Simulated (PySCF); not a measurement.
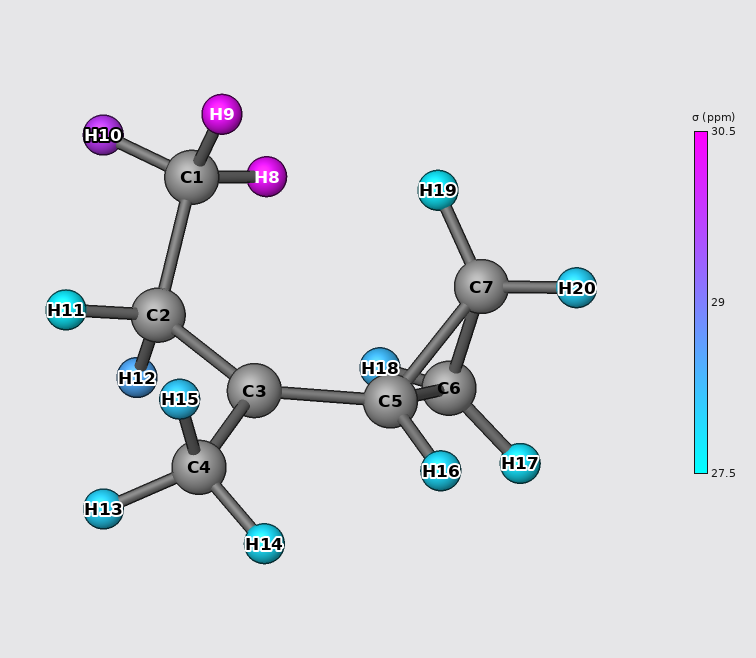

Atoms are coloured by their isotropic NMR shieldings (H only, the others grey). Charge +1, singlet. Geometry: an end point of a reaction path computed with GFN2-xTB. Properties computed with GIAO PBE0/pcSseg-1 NMR shielding, non-relativistic, gas phase (PySCF 2.14.0).

Give the isotropic NMR shieldings of the H atoms atom by atom.

```csv
atom,σ (ppm)
H8,30.29
H9,30.30
H10,29.79
H11,27.72
H12,28.47
H13,27.98
H14,27.85
H15,28.10
H16,27.89
H17,27.80
H18,28.26
H19,27.73
H20,27.98
```

The PBE0/pcSseg-1 NMR shielding run behind this (20 atoms in its input) took 20 s (wall time) on one thread of Intel Xeon Platinum 8488C, with a peak memory of 0.88 GiB. The host was shared, so the time is rough.
